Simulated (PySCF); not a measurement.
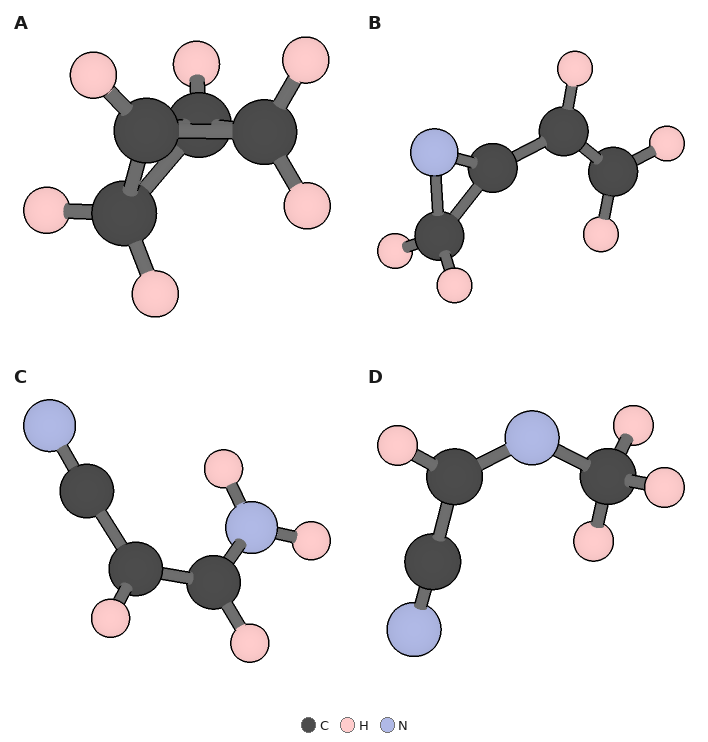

Simulated data, not a measurement (program: PySCF).

```xyz
9
charge 0, multiplicity 1
N     2.1485   -1.3204    0.2843
C     1.3247   -0.4991    0.3094
C     0.2727    0.4482    0.3152
C    -0.9724    0.1026   -0.1112
N    -1.3479   -1.1022   -0.5819
H     0.4698    1.4604    0.6669
H    -1.7631    0.8583   -0.0893
H    -2.3058   -1.2928   -0.8281
H    -0.6867   -1.8687   -0.6086
```

**Which panel shows the molecule in this file?**

C. The file holds C3H4N2, `N#C/C=C\N`.

Timing: 4 timed runs behind this (inputs of 9 to 10 atoms) took 11 to 24 s of wall time each, on one thread (processor not recorded).
